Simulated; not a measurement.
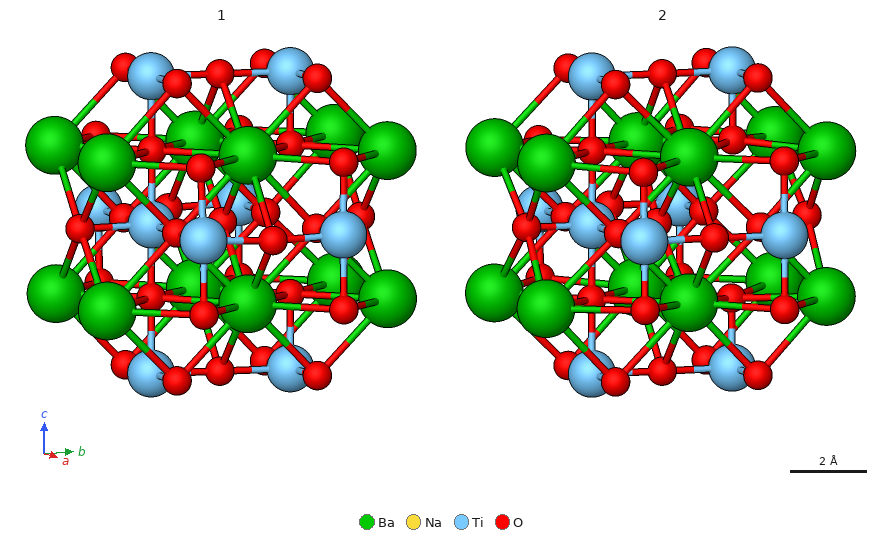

Two geometries of a defect cell of composition Ba8NaTi6O24, drawn at one scale. One is the start of a relaxation, the other its converged end. The picture is a ball-and-stick view of the atoms within 5.0 Å of the atom that moves most (axes of the cell of the calculation), seen slightly off an axis.

All numbers below come from DFT, PBEsol, PAW, plane waves. Settings: plane-wave cutoff 420 eV; k-point mesh 1 × 1 × 1; mesh shifted by (0.25, 0.25, 0.25); collinear spin; atoms relaxed in a fixed cell; force threshold 0.03 eV/Å; at most 80 steps.

Which geometry has the lower energy?

Structure 2 is the relaxed one. An O atom moves most: 0.17 Å roughly along [−1 −3 −1]. Largest moves by element: O 0.17 Å, Ba 0.11 Å, Ti 0.04 Å, Na 0.02 Å. The cell doesn't change. Some distances before and after: O–Ti 2.027 → 1.857 Å, O–Ti 1.987 → 1.844 Å, O–Ti 1.966 → 1.842 Å, Ba–O 2.869 → 2.749 Å. Bond angles that change, for instance: Ba–O–Ba 179.6° → 173.0°, Ba–O–Ba 178.9° → 173.0°, Ba–O–Ba 178.1° → 172.7°. The energy falls by 2.136 eV per cell of the calculation in 5 geometry steps. Largest force component: 3.4 eV/Å at the start, 0.029 eV/Å at the end.

Limits of the set-up: the periodic images lie only 7.9 Å apart, so the values are limited by the cell's size.

The PBEsol relaxation behind this (39 atoms in its input) took 17 s of wall time on one NVIDIA H100 GPU, with 4 threads of AMD EPYC 7R13. The command was `dft run in.yaml --threads 4 --pin off --max-ram 42750MiB --runs-dir r --events-out ev --progress --plain --backend cuda --devices 0, --max-vram 37GiB`. The host was shared, so the time is rough. The program was a development build.
